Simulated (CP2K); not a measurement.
# Inner-shell spectrum of tetramethylammonium, part 2 of 3

Aim: the absorption lines of gas-phase tetramethylammonium (N K edge), atom by atom, and how they depend on functional, basis and the core-level correction.

CP2K 2026.2; core excitations of tetramethylammonium by linear-response TDDFT with core-valence separation.

So far. Step 4 (GW2X correction, N K edge): Against PBEh(45%) in aug-cc-pVDZ, the leading line moves by +4.19 eV, to 406.70 eV. Step 5 (Another functional, N K edge): Against PBEh(45%) in aug-cc-pVDZ, the leading line moves by -6.84 eV, to 395.67 eV; the strength of N2's goes from 0.0517 to 0.0291.

## Step 6: GW2X on another functional, N K edge

Level of this step: core excitations by linear-response TDDFT with core-valence separation, all-electron GAPW, PBE0, GW2X correction of the core level (CP2K).

Changed: functional from PBEh(45%) to PBE0 and GW2X switched on. The orbitals of the earlier run with this functional and basis are copied in, so most of the SCF is skipped.

run.inp

```
&GLOBAL
  PROJECT mol
  RUN_TYPE ENERGY
  PRINT_LEVEL LOW
  PREFERRED_DIAG_LIBRARY SCALAPACK
&END GLOBAL
&FORCE_EVAL
  &DFT
    BASIS_SET_FILE_NAME EMSL_BASIS_SETS
    POTENTIAL_FILE_NAME POTENTIAL
    AUTO_BASIS RI_XAS MEDIUM
    CHARGE 1
    &MGRID
      CUTOFF 300
      REL_CUTOFF 50
      NGRIDS 5
    &END MGRID
    &QS
      METHOD GAPW
    &END QS
    &POISSON
      PERIODIC NONE
      PSOLVER WAVELET
    &END POISSON
    &SCF
      SCF_GUESS RESTART
      EPS_SCF 1.0E-07
      MAX_SCF 60
    &END SCF
    &XC
      &XC_FUNCTIONAL
        &HYB_GGA_XC_PBEH
        &END HYB_GGA_XC_PBEH
      &END XC_FUNCTIONAL
      &HF
        FRACTION 0.25
        &MEMORY
          MAX_MEMORY 6000
        &END MEMORY
      &END HF
    &END XC
    &XAS_TDP
      &DONOR_STATES
        DEFINE_EXCITED BY_INDEX
        ATOM_LIST 2
        STATE_TYPES 1s
        N_SEARCH 5
        LOCALIZE
      &END DONOR_STATES
      TAMM_DANCOFF T
      N_EXCITED 30
      GRID N 150 200
      &KERNEL
        RI_REGION 3
        &XC_FUNCTIONAL
          &HYB_GGA_XC_PBEH
          &END HYB_GGA_XC_PBEH
        &END XC_FUNCTIONAL
        &EXACT_EXCHANGE
          FRACTION 0.25
        &END EXACT_EXCHANGE
      &END KERNEL
      &GW2X
      &END GW2X
    &END XAS_TDP
    &LOCALIZE
    &END LOCALIZE
  &END DFT
  &SUBSYS
    &CELL
      ABC 13 13 13
      PERIODIC NONE
    &END CELL
    &TOPOLOGY
      &CENTER_COORDINATES
      &END CENTER_COORDINATES
    &END TOPOLOGY
    &COORD
      C    -0.259993   -0.639581   -1.342211
      N    -0.002764   -0.002699   -0.000991
      C     0.067412    1.496443   -0.162314
      C    -1.117595   -0.354611    0.950782
      C     1.308201   -0.504272    0.552680
      H    -1.210726   -0.265214   -1.734945
      H    -0.305632   -1.725835   -1.214417
      H     0.557702   -0.374990   -2.020683
      H     0.255875    1.949348    0.816750
      H    -0.885813    1.855057   -0.563940
      H     0.882077    1.741673   -0.851452
      H    -2.062052    0.017251    0.540441
      H    -1.157122   -1.442933    1.061660
      H    -0.917397    0.115839    1.918967
      H     1.251358   -1.591551    0.667383
      H     2.111576   -0.240825   -0.142960
      H     1.484892   -0.033102    1.525249
    &END COORD
    &KIND C
      BASIS_SET aug-cc-pVDZ
      POTENTIAL ALL
    &END KIND
    &KIND N
      BASIS_SET aug-cc-pVDZ
      POTENTIAL ALL
    &END KIND
    &KIND H
      BASIS_SET aug-cc-pVDZ
      POTENTIAL ALL
    &END KIND
  &END SUBSYS
&END FORCE_EVAL
```

Run with:

```bash
OMP_NUM_THREADS=2 cp2k.psmp -i run.inp -o run.out
```

Numbers of over 12 decimals in the logs are rounded to 6 here.

What it wrote:

```text
 [... SCF ...]
 Total energy:                                              -213.912885
 [...]
  # Start of calculations for donor state of type 1s for atom   2 of kind N
    The following localized MO(s) have been associated with the donor state(s)
    based on the overlap with the components of a minimal STO basis:
                                             Spin   MO index     overlap(sum)
                                                1          1          1.00480
[...]
4                        0.000011
      Final GW2X shift for this donor MO (eV):  12.629561
    Calculations done:
    First singlet XAS excitation energy (eV):                407.321976
    Ionization potentials for XPS (GW2X):                    412.970943
  !===========================================================================!
  !     End of TDDFPT driven X-rays absorption spectroscopy calculations      !
  !===========================================================================!
 ENERGY| Total FORCE_EVAL ( QS ) energy [hartree]           -212.685064
```

Wall time 31 s (2 threads of Arm Neoverse V2, shared host); peak memory 2.7 GiB; 57 s of CPU time.

The closing ENERGY line (-212.685 Ha) differs from the SCF total energy (-213.913 Ha); it is printed after the GW2X step and isn't used here.

Against PBEh(45%) in aug-cc-pVDZ, the leading line moves by +5.79 eV, to 408.30 eV.

```
atom  GW2X shift (eV)  core ionisation energy (eV)  leading line (eV)  term value (eV)
  N2            12.63                       412.97             408.30             4.67
```

## Step 7: Another basis, N K edge

Changed: basis from aug-cc-pVDZ to 6-311G**.

run.inp

```
&GLOBAL
  PROJECT mol
  RUN_TYPE ENERGY
  PRINT_LEVEL LOW
  PREFERRED_DIAG_LIBRARY SCALAPACK
&END GLOBAL
&FORCE_EVAL
  &DFT
    BASIS_SET_FILE_NAME EMSL_BASIS_SETS
    POTENTIAL_FILE_NAME POTENTIAL
    AUTO_BASIS RI_XAS MEDIUM
    CHARGE 1
    &MGRID
      CUTOFF 300
      REL_CUTOFF 50
      NGRIDS 5
    &END MGRID
    &QS
      METHOD GAPW
    &END QS
    &POISSON
      PERIODIC NONE
      PSOLVER WAVELET
    &END POISSON
    &SCF
      SCF_GUESS ATOMIC
      EPS_SCF 1.0E-07
      MAX_SCF 60
    &END SCF
    &XC
      &XC_FUNCTIONAL
        &HYB_GGA_XC_PBEH
          _BETA 0.45
        &END HYB_GGA_XC_PBEH
      &END XC_FUNCTIONAL
      &HF
        FRACTION 0.45
        &MEMORY
          MAX_MEMORY 6000
        &END MEMORY
      &END HF
    &END XC
    &XAS_TDP
      &DONOR_STATES
        DEFINE_EXCITED BY_INDEX
        ATOM_LIST 2
        STATE_TYPES 1s
        N_SEARCH 5
        LOCALIZE
      &END DONOR_STATES
      TAMM_DANCOFF T
      N_EXCITED 30
      GRID N 150 200
      &KERNEL
        RI_REGION 3
        &XC_FUNCTIONAL
          &HYB_GGA_XC_PBEH
            _BETA 0.45
          &END HYB_GGA_XC_PBEH
        &END XC_FUNCTIONAL
        &EXACT_EXCHANGE
          FRACTION 0.45
        &END EXACT_EXCHANGE
      &END KERNEL
    &END XAS_TDP
    &LOCALIZE
    &END LOCALIZE
  &END DFT
  &SUBSYS
    &CELL
      ABC 13 13 13
      PERIODIC NONE
    &END CELL
    &TOPOLOGY
      &CENTER_COORDINATES
      &END CENTER_COORDINATES
    &END TOPOLOGY
    &COORD
      C    -0.259993   -0.639581   -1.342211
      N    -0.002764   -0.002699   -0.000991
      C     0.067412    1.496443   -0.162314
      C    -1.117595   -0.354611    0.950782
      C     1.308201   -0.504272    0.552680
      H    -1.210726   -0.265214   -1.734945
      H    -0.305632   -1.725835   -1.214417
      H     0.557702   -0.374990   -2.020683
      H     0.255875    1.949348    0.816750
      H    -0.885813    1.855057   -0.563940
      H     0.882077    1.741673   -0.851452
      H    -2.062052    0.017251    0.540441
      H    -1.157122   -1.442933    1.061660
      H    -0.917397    0.115839    1.918967
      H     1.251358   -1.591551    0.667383
      H     2.111576   -0.240825   -0.142960
      H     1.484892   -0.033102    1.525249
    &END COORD
    &KIND C
      BASIS_SET 6-311G**
      POTENTIAL ALL
    &END KIND
    &KIND N
      BASIS_SET 6-311G**
      POTENTIAL ALL
    &END KIND
    &KIND H
      BASIS_SET 6-311G**
      POTENTIAL ALL
    &END KIND
  &END SUBSYS
&END FORCE_EVAL
```

What it wrote:

```text
 [... SCF ...]
 Total energy:                                              -213.982276
 [...]
  # Start of calculations for donor state of type 1s for atom   2 of kind N
    The following localized MO(s) have been associated with the donor state(s)
    based on the overlap with the components of a minimal STO basis:
                                             Spin   MO index     overlap(sum)
                                                1          1          0.99887
    The next best overlap for spin 1 is 0.00000 for MO with index    1
    Mulliken population analysis retricted to the associated MO(s) yields:
                                                  Spin  MO index     charge
                                                     1         1      0.999
    Calculations done:
    First singlet XAS excitation energy (eV):                402.132285
  !===========================================================================!
  !     End of TDDFPT driven X-rays absorption spectroscopy calculations      !
  !===========================================================================!
 ENERGY| Total FORCE_EVAL ( QS ) energy [hartree]           -213.982276
```

Wall time 39 s (2 threads); peak memory 1.5 GiB; 64 s of CPU time.

Against PBEh(45%) in aug-cc-pVDZ, the leading line moves by -0.18 eV, to 402.33 eV; the strength of N2's goes from 0.0517 to 0.0558.

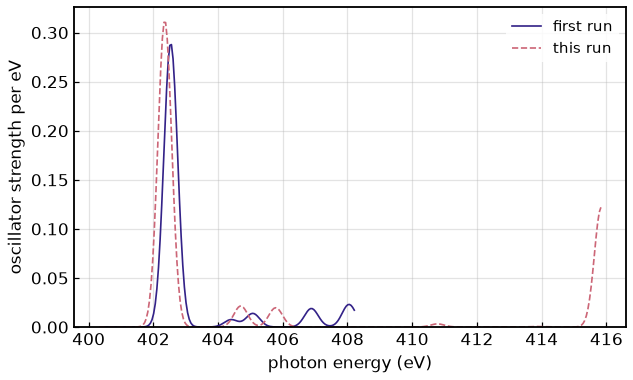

This run beside the first.

## Step 8: Full TDDFT, N K edge

Changed: the Tamm–Dancoff approximation dropped. The orbitals of the earlier run with this functional and basis are copied in, so most of the SCF is skipped.

run.inp

```
&GLOBAL
  PROJECT mol
  RUN_TYPE ENERGY
  PRINT_LEVEL LOW
  PREFERRED_DIAG_LIBRARY SCALAPACK
&END GLOBAL
&FORCE_EVAL
  &DFT
    BASIS_SET_FILE_NAME EMSL_BASIS_SETS
    POTENTIAL_FILE_NAME POTENTIAL
    AUTO_BASIS RI_XAS MEDIUM
    CHARGE 1
    &MGRID
      CUTOFF 300
      REL_CUTOFF 50
      NGRIDS 5
    &END MGRID
    &QS
      METHOD GAPW
    &END QS
    &POISSON
      PERIODIC NONE
      PSOLVER WAVELET
    &END POISSON
    &SCF
      SCF_GUESS RESTART
      EPS_SCF 1.0E-07
      MAX_SCF 60
    &END SCF
    &XC
      &XC_FUNCTIONAL
        &HYB_GGA_XC_PBEH
          _BETA 0.45
        &END HYB_GGA_XC_PBEH
      &END XC_FUNCTIONAL
      &HF
        FRACTION 0.45
        &MEMORY
          MAX_MEMORY 6000
        &END MEMORY
      &END HF
    &END XC
    &XAS_TDP
      &DONOR_STATES
        DEFINE_EXCITED BY_INDEX
        ATOM_LIST 2
        STATE_TYPES 1s
        N_SEARCH 5
        LOCALIZE
      &END DONOR_STATES
      TAMM_DANCOFF F
      N_EXCITED 30
      GRID N 150 200
      &KERNEL
        RI_REGION 3
        &XC_FUNCTIONAL
          &HYB_GGA_XC_PBEH
            _BETA 0.45
          &END HYB_GGA_XC_PBEH
        &END XC_FUNCTIONAL
        &EXACT_EXCHANGE
          FRACTION 0.45
        &END EXACT_EXCHANGE
      &END KERNEL
    &END XAS_TDP
    &LOCALIZE
    &END LOCALIZE
  &END DFT
  &SUBSYS
    &CELL
      ABC 13 13 13
      PERIODIC NONE
    &END CELL
    &TOPOLOGY
      &CENTER_COORDINATES
      &END CENTER_COORDINATES
    &END TOPOLOGY
    &COORD
      C    -0.259993   -0.639581   -1.342211
      N    -0.002764   -0.002699   -0.000991
      C     0.067412    1.496443   -0.162314
      C    -1.117595   -0.354611    0.950782
      C     1.308201   -0.504272    0.552680
      H    -1.210726   -0.265214   -1.734945
      H    -0.305632   -1.725835   -1.214417
      H     0.557702   -0.374990   -2.020683
      H     0.255875    1.949348    0.816750
      H    -0.885813    1.855057   -0.563940
      H     0.882077    1.741673   -0.851452
      H    -2.062052    0.017251    0.540441
      H    -1.157122   -1.442933    1.061660
      H    -0.917397    0.115839    1.918967
      H     1.251358   -1.591551    0.667383
      H     2.111576   -0.240825   -0.142960
      H     1.484892   -0.033102    1.525249
    &END COORD
    &KIND C
      BASIS_SET aug-cc-pVDZ
      POTENTIAL ALL
    &END KIND
    &KIND N
      BASIS_SET aug-cc-pVDZ
      POTENTIAL ALL
    &END KIND
    &KIND H
      BASIS_SET aug-cc-pVDZ
      POTENTIAL ALL
    &END KIND
  &END SUBSYS
&END FORCE_EVAL
```

What it wrote:

```text
 [... SCF ...]
 Total energy:                                              -213.951269
 [...]
  # Start of calculations for donor state of type 1s for atom   2 of kind N
    The following localized MO(s) have been associated with the donor state(s)
    based on the overlap with the components of a minimal STO basis:
                                             Spin   MO index     overlap(sum)
                                                1          1          1.00376
    The next best overlap for spin 1 is 0.00000 for MO with index    1
    Mulliken population analysis retricted to the associated MO(s) yields:
                                                  Spin  MO index     charge
                                                     1         1      1.005
    Calculations done:
    First singlet XAS excitation energy (eV):                402.276200
  !===========================================================================!
  !     End of TDDFPT driven X-rays absorption spectroscopy calculations      !
  !===========================================================================!
 ENERGY| Total FORCE_EVAL ( QS ) energy [hartree]           -213.951269
```

Elapsed: 28 s, on 2 threads; peak memory 2.5 GiB; 52 s of CPU time.

Against PBEh(45%) in aug-cc-pVDZ, the leading lines stay where they were.

## Step 9: Scalar relativity, N K edge

Changed: relativity from none to ZORA.

run.inp

```
&GLOBAL
  PROJECT mol
  RUN_TYPE ENERGY
  PRINT_LEVEL LOW
  PREFERRED_DIAG_LIBRARY SCALAPACK
&END GLOBAL
&FORCE_EVAL
  &DFT
    BASIS_SET_FILE_NAME EMSL_BASIS_SETS
    POTENTIAL_FILE_NAME POTENTIAL
    AUTO_BASIS RI_XAS MEDIUM
    CHARGE 1
    &MGRID
      CUTOFF 300
      REL_CUTOFF 50
      NGRIDS 5
    &END MGRID
    &QS
      METHOD GAPW
    &END QS
    &POISSON
      PERIODIC NONE
      PSOLVER WAVELET
    &END POISSON
    &SCF
      SCF_GUESS ATOMIC
      EPS_SCF 1.0E-07
      MAX_SCF 60
    &END SCF
    &RELATIVISTIC
      METHOD ZORA
      ZORA_TYPE MP
      TRANSFORMATION ATOM
    &END RELATIVISTIC
    &XC
      &XC_FUNCTIONAL
        &HYB_GGA_XC_PBEH
          _BETA 0.45
        &END HYB_GGA_XC_PBEH
      &END XC_FUNCTIONAL
      &HF
        FRACTION 0.45
        &MEMORY
          MAX_MEMORY 6000
        &END MEMORY
      &END HF
    &END XC
    &XAS_TDP
      &DONOR_STATES
        DEFINE_EXCITED BY_INDEX
        ATOM_LIST 2
        STATE_TYPES 1s
        N_SEARCH 5
        LOCALIZE
      &END DONOR_STATES
      TAMM_DANCOFF T
      N_EXCITED 30
      GRID N 150 200
      &KERNEL
        RI_REGION 3
        &XC_FUNCTIONAL
          &HYB_GGA_XC_PBEH
            _BETA 0.45
          &END HYB_GGA_XC_PBEH
        &END XC_FUNCTIONAL
        &EXACT_EXCHANGE
          FRACTION 0.45
        &END EXACT_EXCHANGE
      &END KERNEL
    &END XAS_TDP
    &LOCALIZE
    &END LOCALIZE
  &END DFT
  &SUBSYS
    &CELL
      ABC 13 13 13
      PERIODIC NONE
    &END CELL
    &TOPOLOGY
      &CENTER_COORDINATES
      &END CENTER_COORDINATES
    &END TOPOLOGY
    &COORD
      C    -0.259993   -0.639581   -1.342211
      N    -0.002764   -0.002699   -0.000991
      C     0.067412    1.496443   -0.162314
      C    -1.117595   -0.354611    0.950782
      C     1.308201   -0.504272    0.552680
      H    -1.210726   -0.265214   -1.734945
      H    -0.305632   -1.725835   -1.214417
      H     0.557702   -0.374990   -2.020683
      H     0.255875    1.949348    0.816750
      H    -0.885813    1.855057   -0.563940
      H     0.882077    1.741673   -0.851452
      H    -2.062052    0.017251    0.540441
      H    -1.157122   -1.442933    1.061660
      H    -0.917397    0.115839    1.918967
      H     1.251358   -1.591551    0.667383
      H     2.111576   -0.240825   -0.142960
      H     1.484892   -0.033102    1.525249
    &END COORD
    &KIND C
      BASIS_SET aug-cc-pVDZ
      POTENTIAL ALL
    &END KIND
    &KIND N
      BASIS_SET aug-cc-pVDZ
      POTENTIAL ALL
    &END KIND
    &KIND H
      BASIS_SET aug-cc-pVDZ
      POTENTIAL ALL
    &END KIND
  &END SUBSYS
&END FORCE_EVAL
```

What it wrote:

```text
 [... SCF ...]
 Total energy:                                              -214.075044
 [...]
  # Start of calculations for donor state of type 1s for atom   2 of kind N
    The following localized MO(s) have been associated with the donor state(s)
    based on the overlap with the components of a minimal STO basis:
                                             Spin   MO index     overlap(sum)
                                                1          1          1.00571
    The next best overlap for spin 1 is 0.00000 for MO with index    1
    Mulliken population analysis retricted to the associated MO(s) yields:
                                                  Spin  MO index     charge
                                                     1         1      1.007
    Calculations done:
    First singlet XAS excitation energy (eV):                402.776329
  !===========================================================================!
  !     End of TDDFPT driven X-rays absorption spectroscopy calculations      !
  !===========================================================================!
 ENERGY| Total FORCE_EVAL ( QS ) energy [hartree]           -214.075044
```

It took 92 s on 2 threads; peak memory 2.5 GiB; 2.8 min of CPU time.

Against PBEh(45%) in aug-cc-pVDZ, the leading line moves by +0.48 eV, to 402.99 eV.

(Continued in part 3 of 3.)

[Banner, clock and machine lines of the logs are left out without a mark of their own.]

[Logs are printed without paths, hosts, clocks, repeated set-up lines and the standing remarks that a program may print on its own settings, such as how far it seeks lower states.]

[Hosts, paths, dates, database ids (printed as entryN), source tags and the programs' standing remarks are cut or masked in the printed files.]
